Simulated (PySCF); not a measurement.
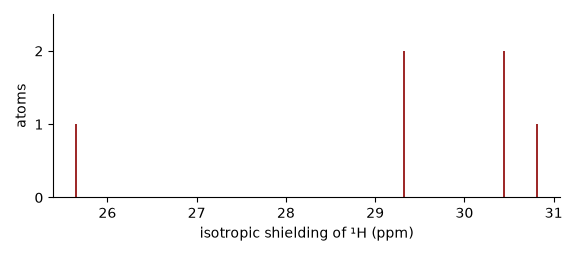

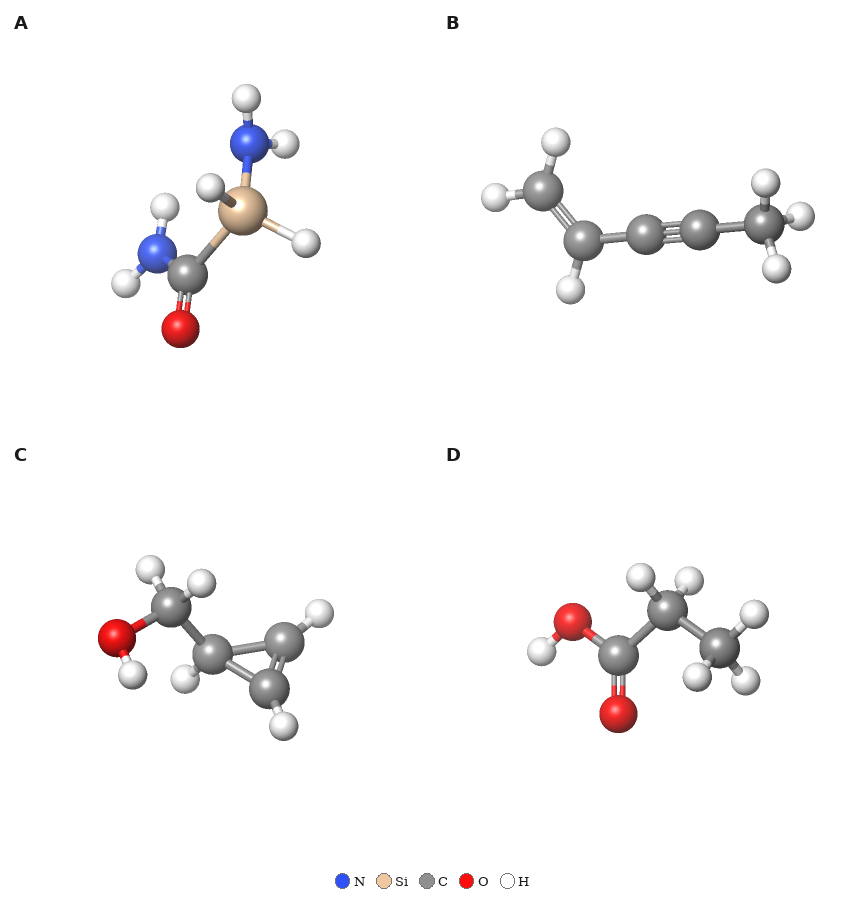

The sticks are computed shieldings of one of the molecules, for one fixed geometry (GFN2-xTB) with near-equal lines merged to their mean. Low shielding means a high chemical shift. Method: GIAO PBE0/pcSseg-1 NMR shielding, non-relativistic, gas phase (PySCF 2.14.0).

> Which molecule gives this pattern?

D, `CCC(=O)O`. Its 6 H atoms give lines at 25.65, 29.32 (2 atoms), 30.45 (2 atoms), 30.81 ppm.

Timing: 4 timed runs behind this (PBE0/pcSseg-1 NMR shielding; inputs of 11 atoms) needed 6.3 to 12 s of wall time each, on one thread (processor not recorded).
